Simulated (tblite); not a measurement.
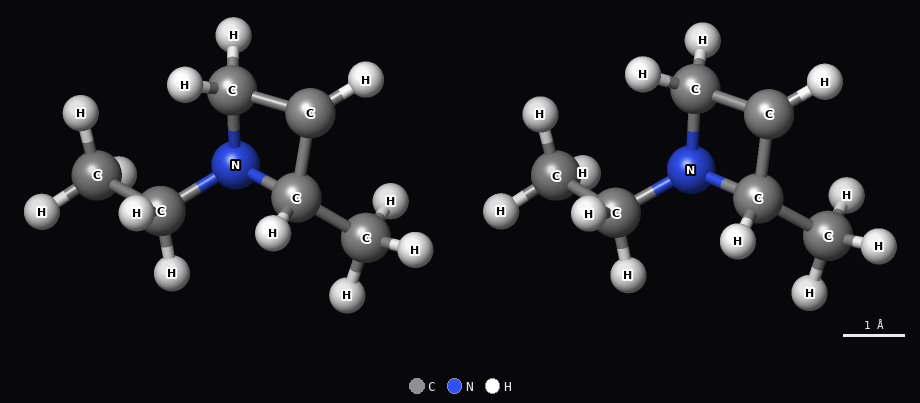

Two geometries of C6H12N (multiplicity 2), drawn at one scale. One is the start of a relaxation, the other its converged end. Style: ball-and-stick. Shown at a tilt.

The calculation used tblite, GFN2-xTB geometry optimisation, gas phase. 

Which one is relaxed?

Answer. The right one is the relaxed one. The largest moves after the best rigid fit, 0.26 Å, are those of H atoms. Largest moves by element: H 0.26 Å, N 0.16 Å, C 0.12 Å. Some distances before and after: C–C 1.459 → 1.489 Å, C–N 1.464 → 1.442 Å, C–H 1.085 → 1.106 Å, C–C 1.540 → 1.524 Å. Bond angles that change, for instance: C–N–C 109.8° → 118.7°, C–N–C 111.2° → 118.8°, N–C–H 118.4° → 113.5°. After 54 geometry steps the energy has fallen by 35.2 kJ/mol.

Cost: the GFN2-xTB geometry optimisation behind this (19 atoms in its input) took 0.31 s of wall time on one thread of Arm Neoverse V1, with a peak memory of 0.18 GiB. The host was shared with other jobs.
